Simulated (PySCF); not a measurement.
## Electronic structure of C10H10Cl2Zr (ZrCp2Cl2) in real space

```xyz
23

Zr    0.6810   -0.0345   -0.0011
C    -1.3368    0.2296    1.4704
C    -0.4124    1.2163    1.8785
C     0.7017    0.5562    2.4630
C     0.4722   -0.8304    2.3965
C    -0.7783   -1.0409    1.7587
H    -2.3079    0.4124    1.0140
H    -0.5303    2.2941    1.7714
H     1.5947    1.0416    2.8518
H     1.1573   -1.6087    2.7253
H    -1.2381   -2.0081    1.5571
C    -1.2051   -0.6098   -1.5344
C    -0.0575   -1.1840   -2.1211
C     0.8047   -0.1335   -2.5214
C     0.1736    1.0927   -2.2101
C    -1.0589    0.8059   -1.5832
H    -2.0600   -1.1542   -1.1355
H     0.1519   -2.2479   -2.2135
H     1.7914   -0.2507   -2.9665
H     0.5899    2.0838   -2.3780
H    -1.7817    1.5412   -1.2319
Cl    2.3128    1.7415   -0.0075
Cl    2.1932   -1.9228   -0.0041
```

Geometry: PBE0-D3(BJ)/def2-SVP.

All numbers below come from PySCF 2.14.0, PBE/pcJ-1 Zr:dyall-v2z, SCF density, gas phase, non-relativistic.

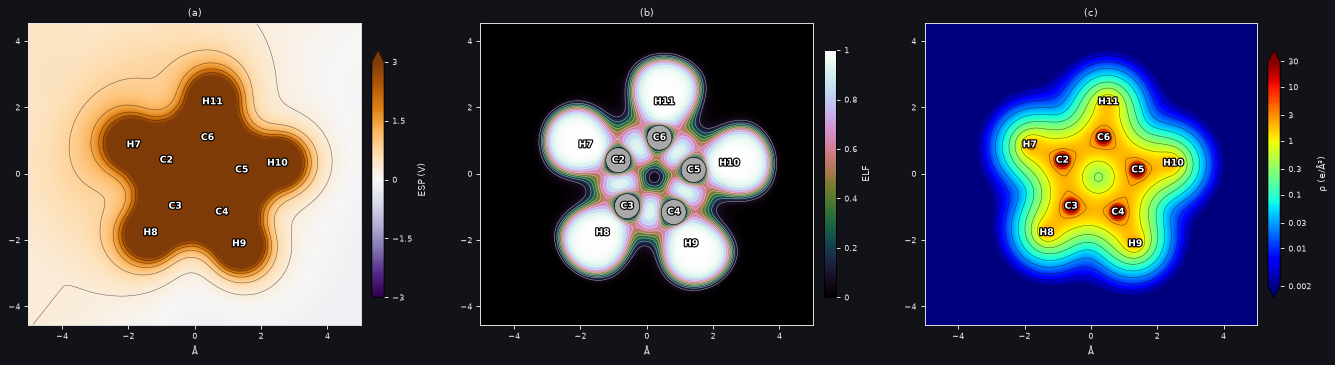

Figure 1. (a) electrostatic potential; (b) ELF; (c) electron density on the plane of atoms C3, C4 and H9. Grey discs cover the atomic cores in the ELF map.

> What does the map show?

The plane passes through C and H nuclei.
C–C (1.41 Å): the density is about 2 e/Å³ at the midpoint; the ELF peaks at about 0.95 between the atoms, as expected for localised, covalent bonding.
C–H (1.09 Å): ρ at the midpoint is about 2 e/Å³; the ELF climbs to about 1 towards the hydrogen, as it does in any bond to H: a covalent bond by its length.
The potential has no marked negative region in this plane.

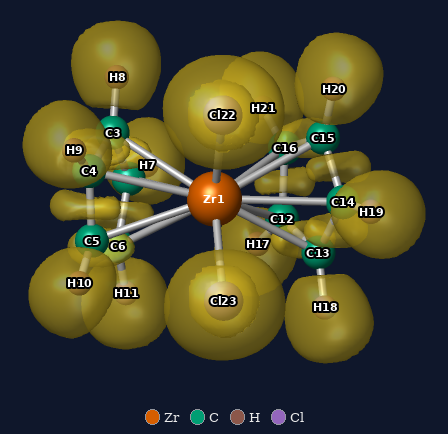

Figure 2. Isosurface of the ELF at 0.8 (yellow), seen across its widest extent. Only the valence region is drawn (cores and ρ < 0.01 e/Å³ removed).

> Identify the bonds, lone pairs and shells in this picture.

The surface consists of ten regions between bonded C–C atoms (shared pairs), ten regions around hydrogen nuclei and two regions wrapped around Cl (the valence shell of each).


 Zr–Cl (2.41 Å): the ELF peaks at about 0.85 in the valence shell of Cl, 0.8 Å from its nucleus, and is about 0.35 at the midpoint.

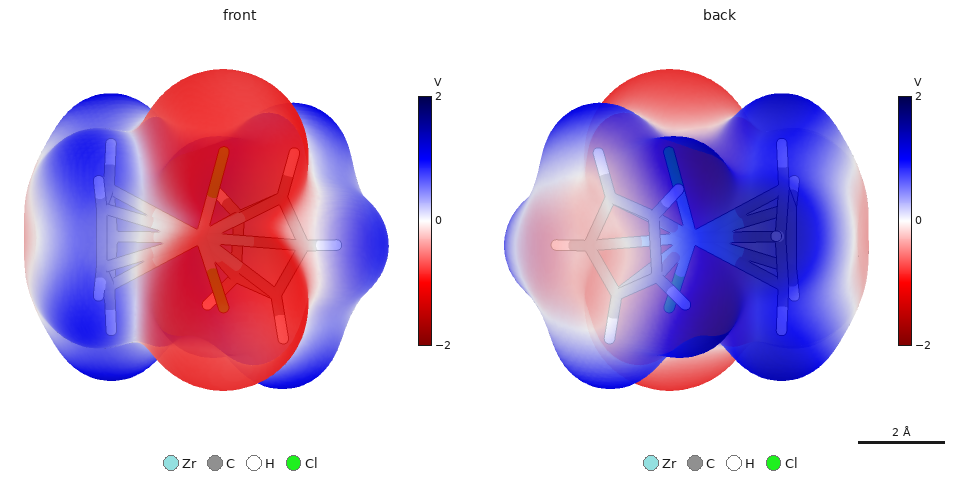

Figure 3. The electrostatic potential painted on the density surface at 0.002 e/bohr³, seen from the front and from behind; red is negative and blue positive.

> Describe the electrostatic potential map.

The most negative region (about −1.2 V) lies over Cl22 and Cl23, the most positive (about +1.5 V) over H7, H17 and H21.

Timing: the PBE/pcJ-1 Zr:dyall-v2z NMR shielding run behind this (23 atoms in its input) needed 2.2 min of wall time on 2 threads of Intel Xeon Platinum 8375C, with a peak memory of 3.6 GiB. The host was shared, so the time is rough.
